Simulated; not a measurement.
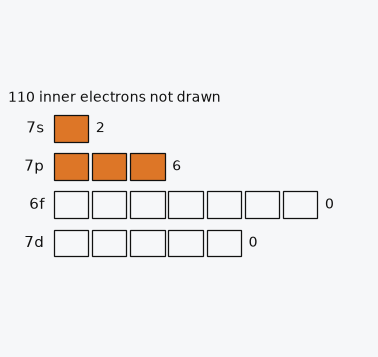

Figure 1. The outer shells as the input fills them: a box for each of the 2l + 1 orbitals, shaded by the share of the shell that is filled, with the electron count at the right.

## Atomic calculation, with input and output: Og

System: the neutral oganesson atom in the configuration [Rn] 5f14 6d10 7s2 7p6.
Method: Dirac Kohn-Sham, PBE, spin-unpolarised, spherical densities, finite nucleus (the in-house radial solver).

## Input file
```
Z 118
configuration [Rn] 5f14 6d10 7s2 7p6 6f0 7d0
relativity Dirac
functional pbe,pbe
spin unpolarised
j_filling average
nucleus finite rms 6.1352 fm
c 137.035999084
```

Energies in input and log are in hartree, lengths in bohr (the nuclear radius in fm).

## The program's output
```
1s1/2   1   2.0000       -8141.92611527
2s1/2   1   2.0000       -1700.46529313
2p1/2   1   2.0000       -1668.02836729
2p3/2   1   4.0000       -1125.07089523
3s1/2   1   2.0000        -461.77560730
3p1/2   1   2.0000        -443.65875675
3p3/2   1   4.0000        -311.13594562
3d3/2   1   4.0000        -280.53770396
3d5/2   1   6.0000        -259.60257439
4s1/2   1   2.0000        -135.91501196
4p1/2   1   2.0000        -126.51313379
4p3/2   1   4.0000         -88.07723573
4d3/2   1   4.0000         -73.00095949
4d5/2   1   6.0000         -67.20099136
4f5/2   1   6.0000         -47.50885238
4f7/2   1   8.0000         -45.77319567
5s1/2   1   2.0000         -37.53801986
5p1/2   1   2.0000         -33.13259974
5p3/2   1   4.0000         -21.69580738
5d3/2   1   4.0000         -15.16299138
5d5/2   1   6.0000         -13.61546099
5f5/2   1   6.0000          -5.77364765
5f7/2   1   8.0000          -5.41384825
6s1/2   1   2.0000          -8.01657799
6p1/2   1   2.0000          -6.28279056
6p3/2   1   4.0000          -3.54908086
6d3/2   1   4.0000          -1.43938345
6d5/2   1   6.0000          -1.18404724
7s1/2   1   2.0000          -0.99179414
7p1/2   1   2.0000          -0.53766080
7p3/2   1   4.0000          -0.20189606
6f5/2   1   0.0000           0.00026742
6f7/2   1   0.0000           0.00026742
7d3/2   1   0.0000           0.00017993
7d5/2   1   0.0000           0.00017993
Etot -54842.36287226892
Ekin 83817.73399093308
Encl -156970.69154881025
Eh 19096.13601204008
Exc -785.5413264318188
err 1.8031532473863045e-08
it 14
```

## Slater integrals of the outer shells (hartree)

| integral | value |
| --- | --- |
| F0(7p3/2,7p3/2) | 0.3040 |
| F2(7p3/2,7p3/2) | 0.1634 |
| F0(7p3/2,7p1/2) | 0.3484 |
| F2(7p3/2,7p1/2) | 0.1699 |
| G0(7p3/2,7p1/2) | 0.2528 |
| G2(7p3/2,7p1/2) | 0.1430 |
| F0(7p3/2,7s1/2) | 0.3611 |
| G1(7p3/2,7s1/2) | 0.1398 |

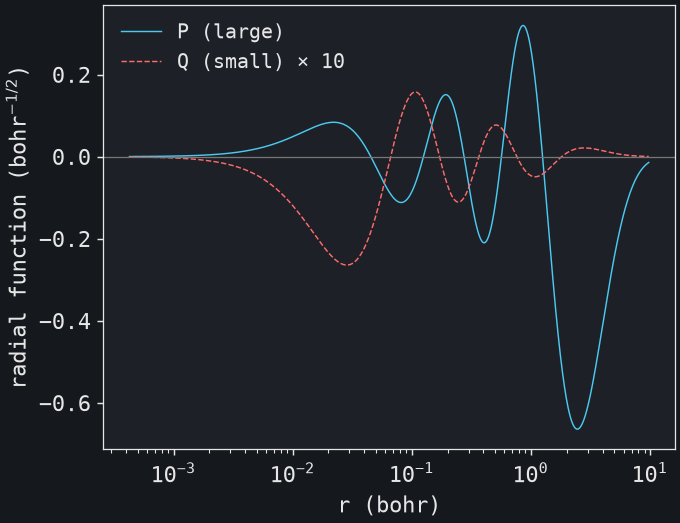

Figure 2. The large and small radial components of one occupied spinor. It is 7p3/2. The spinor has κ = −2: the large component has l = 1 and 5 radial nodes (r = 0.0453, 0.125, 0.275, 0.567 and 1.25 bohr), the small one has l = 2. The small component carries 0.0077 % of the norm; ⟨r⟩ = 2.98 bohr and the eigenvalue is −5.49 eV. The nodes of P give n − l − 1 and its extent picks the shell; Q has as many nodes as P for κ < 0 and one more for κ > 0.

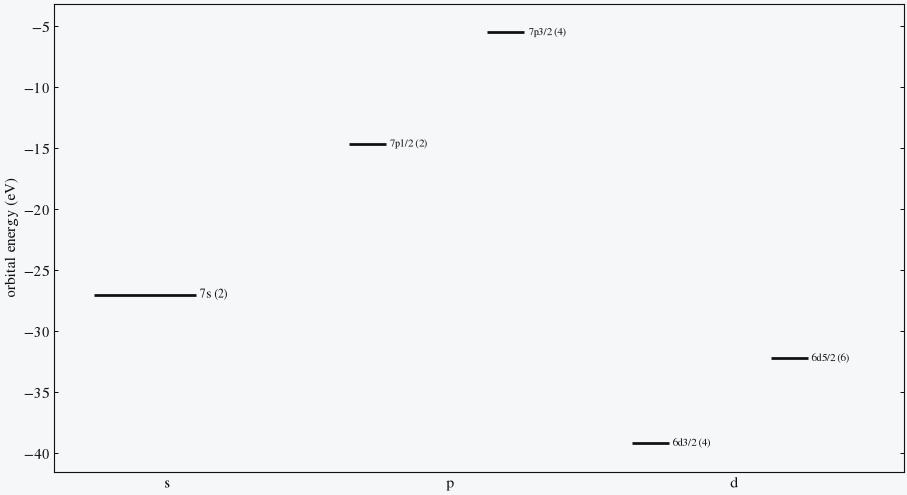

Figure 3. The outer levels are drawn by angular momentum (occupations in brackets, the lower j at the left of each column). The highest occupied level is 7p3/2 at −5.49 eV. The highest 3 occupied levels, from the top down, are 7p3/2 (−5.49 eV), 7p1/2 (−14.6 eV), 7s (−27.0 eV). Spin-orbit splittings: 7p 9.14 eV, 6d 6.95 eV.

## Results in brief

| quantity | value |
| --- | --- |
| outcome | converged |
| total energy | −54842.3629 hartree |
| kinetic energy | 83817.7340 hartree |
| electron–nucleus energy | −156970.6915 hartree |
| Hartree energy | 19096.1360 hartree |
| exchange–correlation energy | −785.541326 hartree |
| radius at density 0.001 e/bohr³ | 4.86 bohr |
| SCF iterations | 14 |
| hardware | 1 CPU thread, shared host |

The run behind this took 0.24 s of wall time on one thread (processor not recorded).
